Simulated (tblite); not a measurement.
**Geometry relaxation, with input and output: C4H14AlNS (part 2 of 2)**

The same run, continued: C4H14AlNS; GFN2-xTB geometry optimisation, gas phase (tblite 0.8.0). It belongs to a series of runs on one base structure; here: H on S replaced by iPr.

Geometry of the input (Å):
```
C  -1.3872  1.0612  0.6543
C  -1.8278  -0.3207  0.2707
C  -3.1917  -0.1840  -0.3547
S  -0.7871  -1.0732  -1.0068
C  0.9231  -1.2968  -0.5000
Al 1.7477  0.3868  0.1878
N  3.6382  0.0755  0.1615
H  -0.6759  0.9848  1.4912
H  -0.9651  1.6401  -0.1950
H  -2.2984  1.5935  1.0658
H  -1.9516  -0.9895  1.1659
H  -3.0218  0.2623  -1.3598
H  -3.8432  0.4560  0.2848
H  -3.5952  -1.2061  -0.5166
H  1.4985  -1.5309  -1.4329
H  1.0852  -2.1175  0.2199
H  1.2012  0.7458  1.6401
H  1.4659  1.5917  -0.8295
H  3.9115  -0.7678  0.7326
H  4.2028  0.8916  0.4554
H  3.8618  -0.1859  -0.8256
```

### Trajectory as extended XYZ, continued
```
21
Properties=species:S:1:pos:R:3:forces:R:3 step=94 energy=-624.23516
C    -1.4188    1.2080    0.6442    0.0050   0.0030  -0.0110
C    -1.7137   -0.1868    0.1244   -0.0080   0.0020  -0.0050
C    -3.1148   -0.2791   -0.4638   -0.0010  -0.0060   0.0010
S    -0.5125   -0.6642   -1.1819    0.0060   0.0000  -0.0060
C     0.8411   -1.4549   -0.1917    0.0000   0.0010  -0.0050
Al    1.5827    0.3554    0.3106    0.0020   0.0000   0.0020
N     3.5968    0.0552    0.0436    0.0020   0.0000   0.0030
H    -0.3870    1.2664    1.0051    0.0020  -0.0020   0.0230
H    -1.5411    1.9374   -0.1535   -0.0150   0.0100  -0.0100
H    -2.0929    1.4587    1.4628    0.0060   0.0080  -0.0090
H    -1.5934   -0.9238    0.9235    0.0040   0.0110   0.0000
H    -3.2071    0.3928   -1.3146    0.0080   0.0010   0.0120
H    -3.8559   -0.0012    0.2839    0.0050  -0.0170  -0.0030
H    -3.3172   -1.2911   -0.8060   -0.0080   0.0010   0.0040
H     1.3870   -2.0196   -0.9615   -0.0010   0.0000  -0.0030
H     0.3536   -2.2052    0.4382    0.0030   0.0000  -0.0010
H     1.6210    0.6859    1.8452    0.0040  -0.0070   0.0030
H     1.5083    1.5444   -0.7043   -0.0130   0.0020   0.0040
H     3.9988   -0.6960    0.5992   -0.0050  -0.0090   0.0050
H     4.0187    0.9304    0.3391    0.0040   0.0050  -0.0050
H     3.8374   -0.0959   -0.9338    0.0010  -0.0040   0.0020
21
Properties=species:S:1:pos:R:3:forces:R:3 step=118 energy=-624.23799
C    -1.4295    1.2458    0.6289    0.0080   0.0250   0.0080
C    -1.6891   -0.1631    0.1282    0.0000   0.0180   0.0230
C    -3.0930   -0.3017   -0.4426    0.0010  -0.0070   0.0090
S    -0.4880   -0.6237   -1.1844   -0.0140   0.0000  -0.0210
C     0.8519   -1.4656   -0.2172    0.0100   0.0050  -0.0110
Al    1.5716    0.3493    0.3081   -0.0060   0.0020  -0.0080
N     3.5863    0.0521    0.0403    0.0010  -0.0110   0.0070
H    -0.4161    1.3245    1.0348    0.0010  -0.0050  -0.0130
H    -1.5272    1.9568   -0.1892   -0.0120   0.0010   0.0070
H    -2.1397    1.5066    1.4136    0.0010   0.0000  -0.0170
H    -1.5399   -0.8844    0.9358    0.0060  -0.0090   0.0070
H    -3.2257    0.3875   -1.2738   -0.0030  -0.0120   0.0050
H    -3.8339   -0.0773    0.3228   -0.0030   0.0040  -0.0010
H    -3.2563   -1.3131   -0.8055   -0.0100  -0.0070  -0.0120
H     1.3802   -2.0266   -1.0017    0.0020   0.0000   0.0070
H     0.3503   -2.2158    0.4016    0.0070  -0.0020  -0.0120
H     1.5859    0.6224    1.8527   -0.0010   0.0070   0.0110
H     1.4817    1.5729   -0.6635    0.0140  -0.0040   0.0070
H     3.9398   -0.6956    0.6325    0.0070  -0.0110   0.0090
H     4.0431    0.9174    0.3120   -0.0100  -0.0010  -0.0100
H     3.8385   -0.1514   -0.9246   -0.0010   0.0090   0.0040
21
Properties=species:S:1:pos:R:3:forces:R:3 step=141 energy=-624.27087
C    -1.5628    1.5063    0.4731    0.0170   0.0280  -0.0080
C    -1.5594    0.0203    0.1640    0.0130  -0.0340  -0.0410
C    -2.9437   -0.4776   -0.2277   -0.0800   0.0040   0.0260
S    -0.4101   -0.3166   -1.2381   -0.0740   0.0690  -0.0640
C     0.8404   -1.4630   -0.4855    0.0690   0.0490   0.0540
Al    1.5314    0.2451    0.3524   -0.0290   0.0410  -0.0010
N     3.5460   -0.1489    0.2207   -0.0100   0.0390  -0.0590
H    -0.5641    1.8275    0.7824   -0.0050  -0.0190  -0.0280
H    -1.8518    2.0709   -0.4128    0.0280  -0.0120   0.0370
H    -2.2679    1.7266    1.2737    0.0060  -0.0180   0.0060
H    -1.1640   -0.5427    1.0170   -0.0080   0.0120  -0.0490
H    -3.3568    0.1638   -1.0088    0.0390  -0.0770   0.0960
H    -3.6165   -0.4665    0.6331    0.0760   0.0110  -0.1040
H    -2.8881   -1.4910   -0.6234   -0.0140   0.0310   0.0860
H     1.3560   -1.8489   -1.3753    0.0050  -0.0410  -0.0180
H     0.2887   -2.3019   -0.0588   -0.0730  -0.0500  -0.0390
H     1.2126    0.3729    1.8705   -0.0290   0.0230   0.0200
H     1.7260    1.5874   -0.4526   -0.0210  -0.0250  -0.0080
H     4.0449   -0.7828    0.8371   -0.0110  -0.0460   0.0150
H     3.9401    0.7823    0.3117    0.0490   0.0040   0.0350
H     3.6902   -0.4462   -0.7437    0.0510   0.0090   0.0450
21
Properties=species:S:1:pos:R:3:forces:R:3 step=165 energy=-624.32556
C    -1.5677    1.5558    0.3972    0.0110   0.0250   0.0230
C    -1.5022    0.0669    0.1125    0.0010  -0.0520   0.0250
C    -2.8740   -0.5664   -0.0528   -0.0470  -0.0540  -0.0390
S    -0.4856   -0.2094   -1.3935    0.0100  -0.0120   0.0080
C     0.7943   -1.3761   -0.7213    0.0130   0.0300  -0.0230
Al    1.4709    0.2633    0.2602    0.0300   0.0440   0.0340
N     3.4811   -0.1987    0.3793    0.0330  -0.0170   0.0060
H    -0.5625    1.9172    0.6386   -0.0290   0.0120  -0.0200
H    -1.9319    2.1069   -0.4686   -0.0030  -0.0710   0.0030
H    -2.2287    1.7516    1.2402    0.0210   0.0120   0.0220
H    -0.9551   -0.4409    0.9177   -0.0120   0.0510   0.0230
H    -3.3887   -0.1415   -0.9115    0.0160   0.0620  -0.0100
H    -3.4790   -0.3938    0.8367    0.0260  -0.0230  -0.0070
H    -2.7888   -1.6406   -0.2159    0.0320   0.0600   0.0330
H     1.3465   -1.6631   -1.6273    0.0200  -0.0120  -0.0090
H     0.2546   -2.2702   -0.3987   -0.0090  -0.0190  -0.0040
H     1.1214    0.3899    1.7803   -0.0190   0.0000  -0.0170
H     1.7655    1.5896   -0.5274   -0.0250  -0.0220  -0.0280
H     3.7957   -0.9324    1.0093   -0.0560  -0.0190  -0.0150
H     3.9704    0.6578    0.6219   -0.0580   0.0090   0.0120
H     3.7548   -0.4490   -0.5680    0.0480  -0.0050  -0.0170
21
Properties=species:S:1:pos:R:3:forces:R:3 step=188 energy=-624.34635
C    -1.5659    1.5640    0.3841    0.0040  -0.0060   0.0080
C    -1.4785    0.0708    0.1289    0.0020   0.0130  -0.0060
C    -2.8447   -0.5818    0.0031   -0.0030   0.0140  -0.0010
S    -0.5128   -0.2047   -1.4117    0.0130  -0.0160  -0.0230
C     0.7955   -1.3658   -0.7913    0.0080   0.0030   0.0010
Al    1.4621    0.2874    0.1722    0.0240   0.0020   0.0000
N     3.4410   -0.2266    0.4046   -0.0080  -0.0020  -0.0050
H    -0.5568    1.9763    0.4774    0.0050  -0.0060   0.0070
H    -2.0656    2.0619   -0.4443   -0.0060   0.0010   0.0030
H    -2.1136    1.7623    1.3037   -0.0200   0.0090   0.0050
H    -0.8995   -0.4077    0.9284   -0.0040   0.0010   0.0000
H    -3.3653   -0.1770   -0.8624   -0.0220  -0.0020   0.0120
H    -3.4403   -0.3900    0.8944    0.0080  -0.0160   0.0010
H    -2.7457   -1.6569   -0.1288   -0.0010   0.0070  -0.0050
H     1.3464   -1.6155   -1.7105   -0.0160   0.0060   0.0130
H     0.2782   -2.2807   -0.4880    0.0060   0.0040  -0.0040
H     1.1280    0.4452    1.6973   -0.0060  -0.0020  -0.0070
H     1.7644    1.5964   -0.6332    0.0060  -0.0120  -0.0200
H     3.5769   -1.0252    1.0188    0.0070   0.0120   0.0100
H     3.8601    0.5900    0.8368    0.0010  -0.0130   0.0160
H     3.9272   -0.4052   -0.4704    0.0010   0.0050  -0.0050
21
Properties=species:S:1:pos:R:3:forces:R:3 step=212 energy=-624.35023
C    -1.5775    1.5712    0.3786    0.0000   0.0010  -0.0020
C    -1.4783    0.0784    0.1261    0.0030   0.0030   0.0010
C    -2.8384   -0.5905    0.0244   -0.0010   0.0010   0.0010
S    -0.5216   -0.1953   -1.4216   -0.0020   0.0020  -0.0040
C     0.7889   -1.3591   -0.8109    0.0020   0.0020   0.0010
Al    1.4755    0.2929    0.1343   -0.0010   0.0000   0.0050
N     3.4384   -0.2413    0.4360   -0.0010   0.0010  -0.0020
H    -0.5716    1.9876    0.4876   -0.0050  -0.0020   0.0040
H    -2.0651    2.0664   -0.4588   -0.0060  -0.0040   0.0040
H    -2.1441    1.7687    1.2875    0.0050   0.0010  -0.0050
H    -0.8865   -0.3929    0.9205    0.0040   0.0000   0.0020
H    -3.4136   -0.1452   -0.7844   -0.0030   0.0050  -0.0010
H    -3.3886   -0.4709    0.9564   -0.0020   0.0010  -0.0040
H    -2.7260   -1.6524   -0.1810   -0.0020  -0.0080   0.0000
H     1.3340   -1.6036   -1.7342   -0.0010  -0.0010  -0.0040
H     0.2747   -2.2760   -0.5094   -0.0020   0.0000   0.0050
H     1.1276    0.4964    1.6517    0.0000   0.0020  -0.0050
H     1.8127    1.5639   -0.7150    0.0020   0.0000   0.0010
H     3.5562   -1.0515    1.0389    0.0020  -0.0010   0.0010
H     3.8346    0.5660    0.9054    0.0030   0.0000   0.0000
H     3.9597   -0.3958   -0.4232    0.0030  -0.0010   0.0020
```

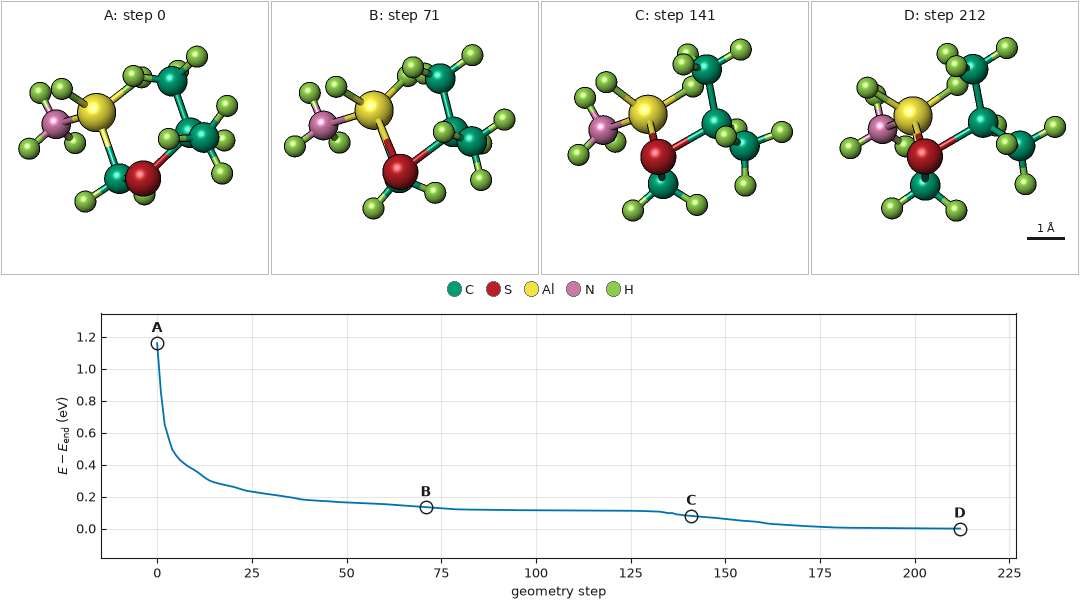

Fig. 1: Frames of the relaxation (ball-and-stick view, seen at an oblique angle) above the curves, on which the letters mark them (steps are counted from 0).

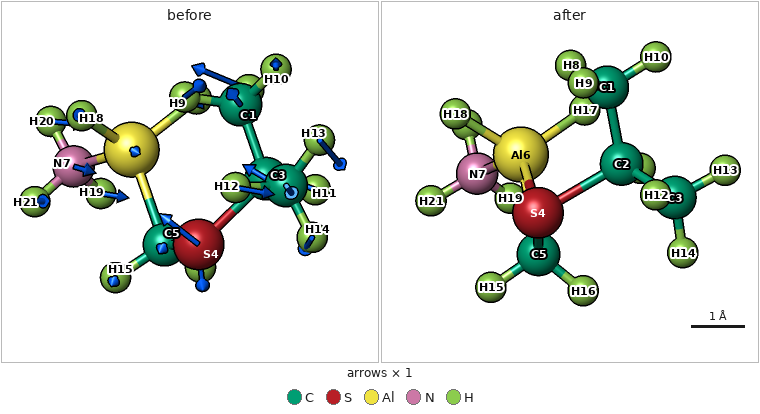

Fig. 2: Before (left) and after (right) the relaxation, at one scale (ball-and-stick view, seen at an oblique angle). The blue arrows give the displacements, at true length. The largest move after the best rigid fit is that of H8, 1.42 Å. Largest moves by element: H 1.42 Å, S 1.01 Å, C 0.65 Å, N 0.48 Å, Al 0.29 Å. Distances before and after: S4–Al6 3.160 → 2.578 Å, Al6–N7 1.916 → 2.057 Å, S4–C5 1.798 → 1.856 Å, C1–H10 1.133 → 1.089 Å. Among the angles that change: S4–C5–Al6 112.6° → 83.2°, Al6–C5–H16 110.0° → 135.7°, N7–Al6–H17 112.8° → 95.9°. Over 212 geometry steps the energy falls by 1.160 eV. The largest force component goes from 2.4 to 0.008 eV/Å. (Atoms are counted from 1 in the order of the input.)

### Results in brief

```csv
quantity,value
outcome,converged
total energy,−624.3502 eV
wall time,1.5 s
peak memory,0.18 GiB
```

Hardware: one thread of Arm Neoverse V2. The host was shared with other jobs.
